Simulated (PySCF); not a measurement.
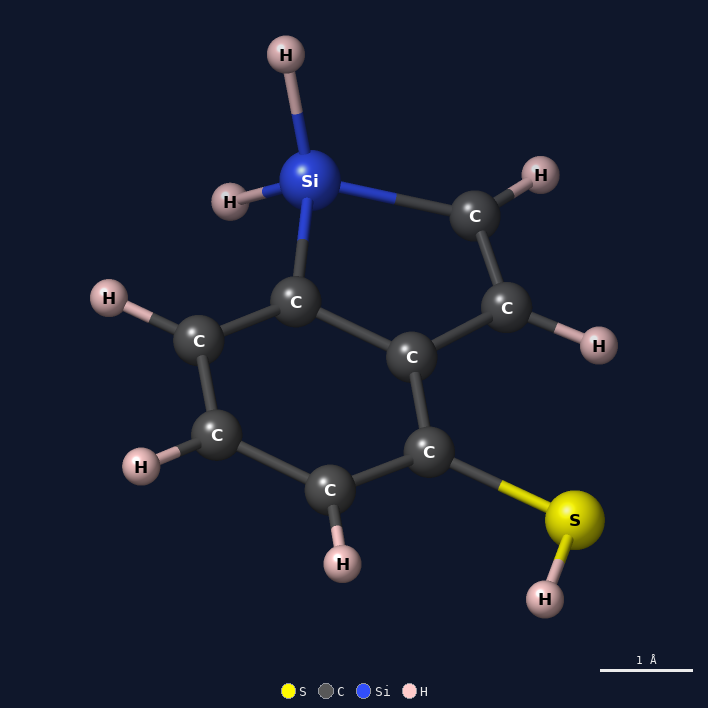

Every bond is drawn as one stick, whatever its order.

The geometry was computed by an optimisation with PBE0-D3(BJ)/def2-SVP. No frequency run is at hand to confirm it as a minimum.

Describe the molecule.

The molecule is C8H8SSi. SMILES: `Sc1cccc2c1C=C[SiH2]2`. Independent rings (smallest set): 1 of 5 members, 1 of 6 members, 1 of them aromatic. Among its groups: alkene, thiol, Si–H bond. Coordination, clear cases only: 1 S bent; 8 C trigonal planar.

More results for the same structure follow; atom numbers are the same in all pictures, views and colours differ.

Charges

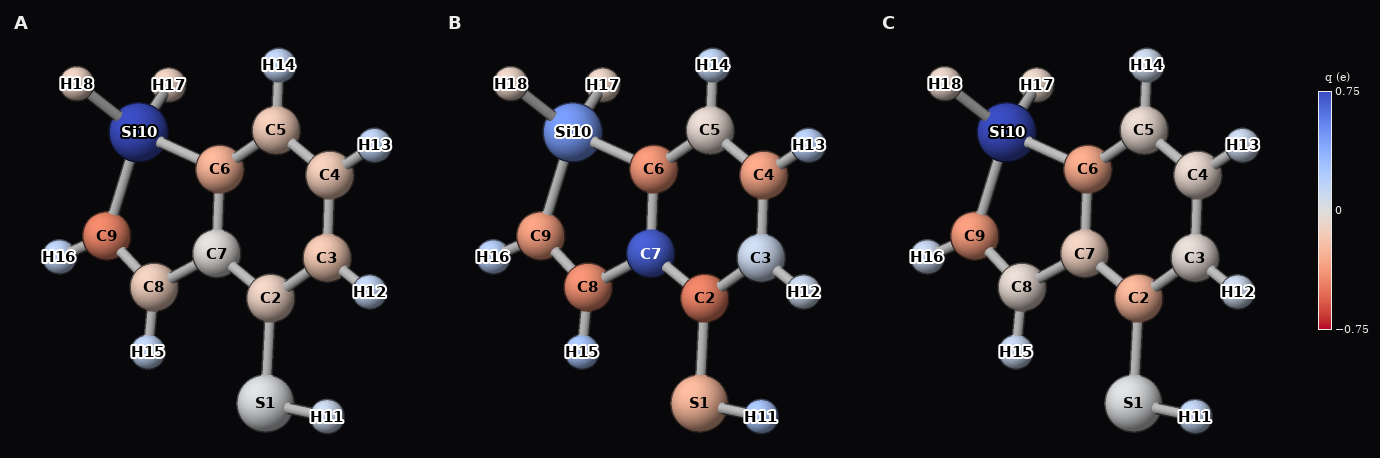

Atomic charges of one calculation by 3 schemes, on one colour scale. No frequency run is at hand to confirm it as a minimum. Computed with PBE0/pcSseg-1 (PySCF 2.14.0).

> The schemes are ESP-fitted, IAO, Mulliken. Which panel shows which?

A IAO, B ESP-fitted, C Mulliken.

List the charges (e), one line for each set of equivalent atoms.

```
    atom    IAO  ESP-fitted  Mulliken
      S1   0.01       −0.25      0.01
      C2  −0.10       −0.45     −0.26
      C3  −0.16        0.10     −0.04
      C4  −0.14       −0.32     −0.06
      C5  −0.14       −0.05     −0.05
      C6  −0.27       −0.38     −0.31
      C7  −0.02        0.68     −0.12
      C8  −0.13       −0.40     −0.05
      C9  −0.44       −0.35     −0.36
    Si10   0.74        0.46      0.75
     H11   0.10        0.25      0.14
     H12   0.15        0.10      0.09
     H13   0.15        0.18      0.10
     H14   0.15        0.15      0.09
     H15   0.15        0.25      0.12
     H16   0.16        0.19      0.11
H17, H18  −0.11       −0.09     −0.08
```

Ring current

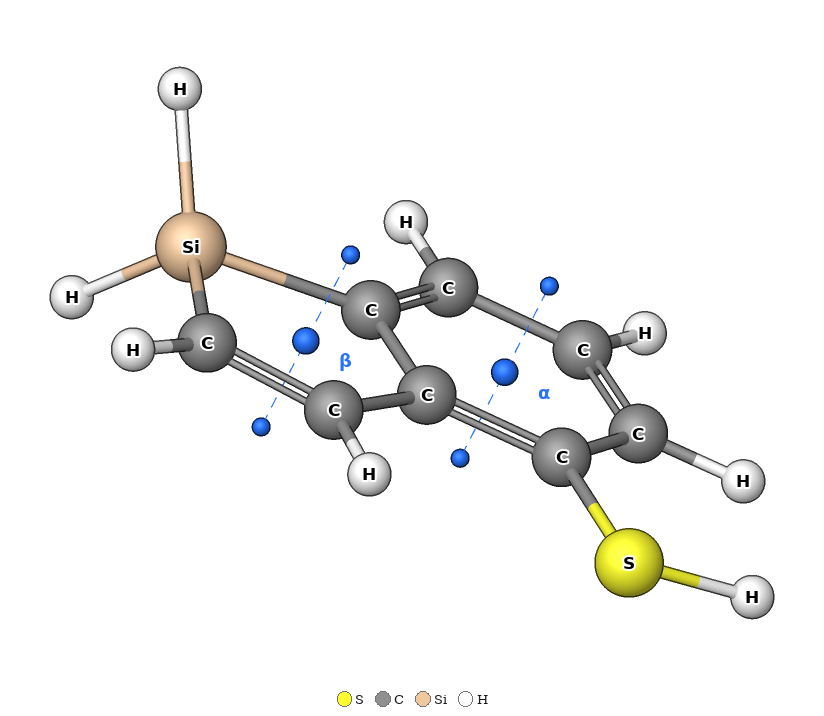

The small points mark where nucleus-independent chemical shifts (NICS) were computed: at the centre of each lettered ring and 1 Å above and below it. No frequency run is at hand to confirm it as a minimum. Level of theory: GIAO PBE/pcSseg-1 NMR shielding, non-relativistic, gas phase (PySCF 2.14.0).

Give NICS(0), NICS(1) and the out-of-plane component NICS(1)zz for each ring (means of the two sides).

```tsv
ring	members	NICS(0)	NICS(1)	NICS(1)zz
α	C6	−6.2	−9.1	−21.1
β	C4Si	1.9	−1.1	4.1
```

Values in ppm.

> What do the values say about the ring currents?

Ring α: diatropic, as in an aromatic ring. Ring β: weak, as in a non-aromatic ring. NICS is one index among several.

NMR shielding

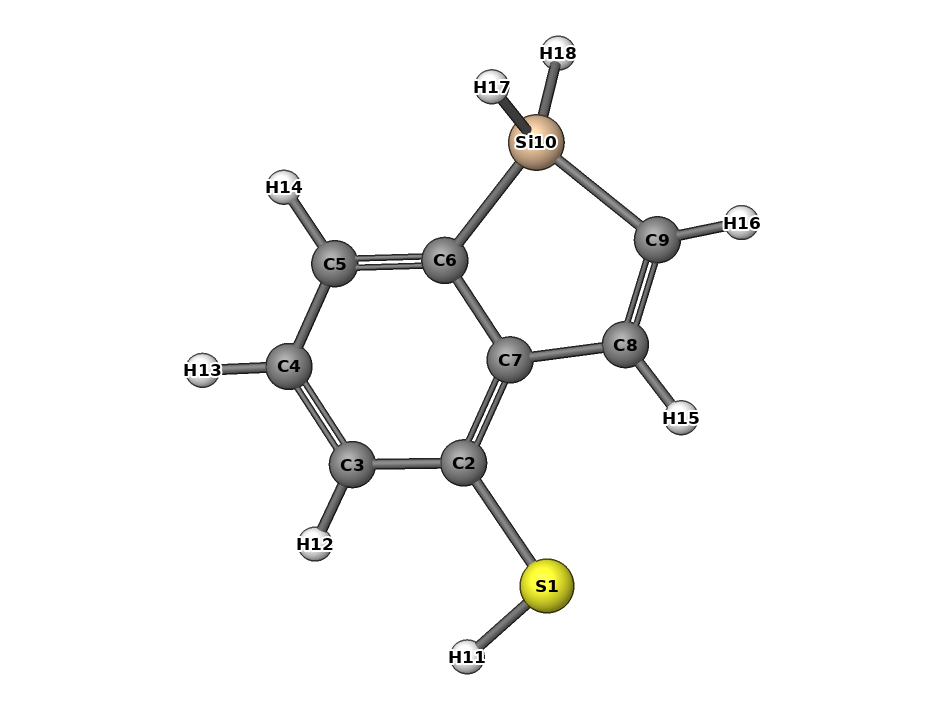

The questions are on isotropic NMR shieldings of the C atoms. No frequency run is at hand to confirm it as a minimum. Method: GIAO PBE0/pcSseg-1 NMR shielding, non-relativistic, IEF-PCM dimethylsulfoxide (PySCF 2.14.0).

List the isotropic NMR shieldings of the C atoms.

```
atom  σ (ppm)
  C2     46.4
  C3     48.3
  C4     49.9
  C5     48.9
  C6     45.9
  C7     35.0
  C8     25.5
  C9     51.1
```

Mulliken values depend strongly on the basis set and can even reverse the polarity of a bond.

Wall time of the runs with 18 atoms in the input: PBE0/pcSseg-1 NMR shielding (2 runs), 2.2 to 2.6 min each; PBE/pcSseg-1 NMR shielding, 3.5 min; PBE0-D3(BJ)/def2-SVP geometry optimisation, 6.2 min. They ran on one thread of Intel Xeon at 2.5 GHz. Each time covers all that its run computed. The hosts were shared with other jobs, which can slow a run.
